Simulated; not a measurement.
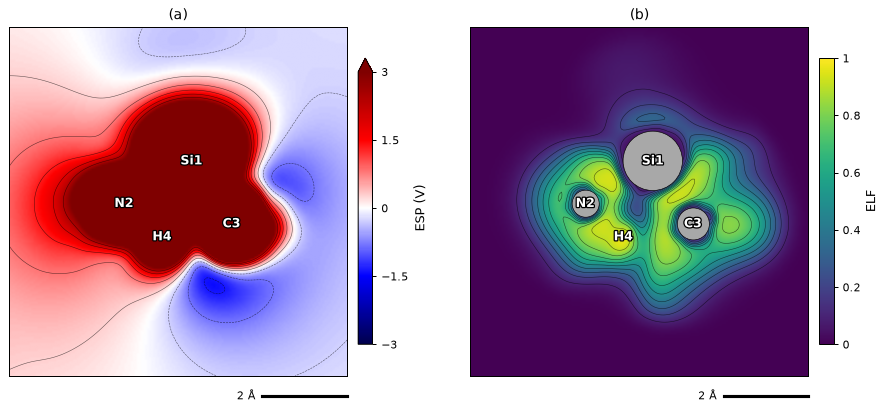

*CH$_{6}$ClNSi. (a) electrostatic potential; (b) electron localisation function on the plane of atoms N2, Si1 and C3. Grey discs cover the atomic cores in the ELF map.*

A transition-state structure; geometry: PBE0-D4/def2-TZVP.

Method: RKS PBE0-D4/def2-TZVPP.

```xyz
10

Si   -0.5484    0.0940    0.6092
N     1.2239    0.4428    0.1036
C    -0.7866   -0.8617   -0.8594
H     0.8050   -0.3607   -0.6848
H    -0.4423   -0.6052    1.9102
Cl   -1.2977    1.9911    0.9890
H     1.9637    0.0843    0.6965
H     1.4641    1.3707   -0.2304
H    -1.1021   -0.3274   -1.7573
H    -1.2795   -1.8280   -0.7765
```

Q: Describe what can be read from this map.

A:
- The section cuts through Si, N, C and H sites.
- C–Si (1.77 Å): the ELF peaks at about 0.90 between the atoms; localised, covalent bonding.
- Si–N (1.88 Å): the ELF peaks at about 0.95 between the atoms, as expected for a shared but strongly polarised pair.
- Outside the dense part of the molecule the potential is most negative (−1.4 V) near C3.

Time and hardware: the PBE0-D4/def2-TZVPP run behind this (10 atoms in its input) took 2 s (wall time) on 4 threads of Arm Neoverse V2. The command was `dft run in.yaml --threads 4 --pin off --events-out ev --progress --plain --max-ram 9574MiB`. The host was shared, so the time is rough. The program was a development build.
